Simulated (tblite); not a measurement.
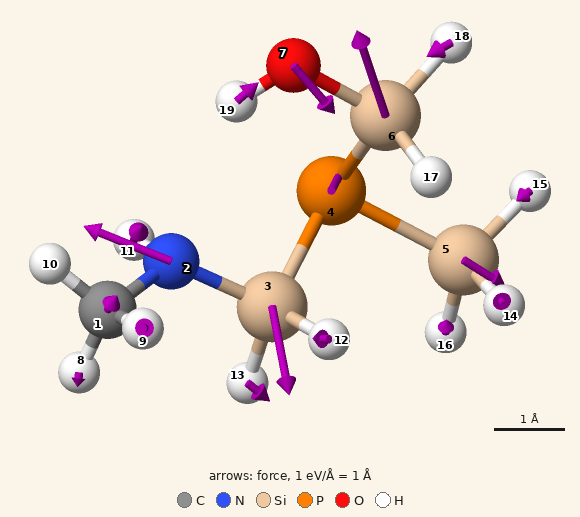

Starting geometry of CH12NOPSi3 with the computed forces as purple arrows. Style: ball-and-stick. Shown at a tilt.

Computed with GFN2-xTB geometry optimisation, gas phase (tblite 0.8.0). 

Question: What follows when this structure is relaxed?

Answer: It isn't relaxed: the largest force vector, on Si6, is 1.68 eV/Å. The final displacements have little in common with the starting forces (cosine between the two patterns 0.16). The atom that moves furthest after the best rigid fit is H18 (0.97 Å). By element the largest moves are H 0.97 Å, O 0.57 Å, Si 0.24 Å, P 0.22 Å, C 0.15 Å, N 0.13 Å. Some distances before and after: P4–Si6 2.178 → 2.249 Å, Si3–P4 2.159 → 2.218 Å, Si6–O7 1.662 → 1.615 Å, N2–Si3 1.700 → 1.733 Å. Bond angles that change, for instance: N2–Si3–H13 107.4° → 116.9°, Si5–P4–Si6 95.0° → 103.7°, Si3–N2–H11 105.9° → 114.5°. Among other motions, groups turn about P4–Si6 by about 35°. After 118 geometry steps the energy has fallen by 8.81 kcal/mol. Cost: 2.3 s on 1 thread of Intel(R) Xeon(R) Platinum 8375C CPU @ 2.90GHz, with other jobs on the host.
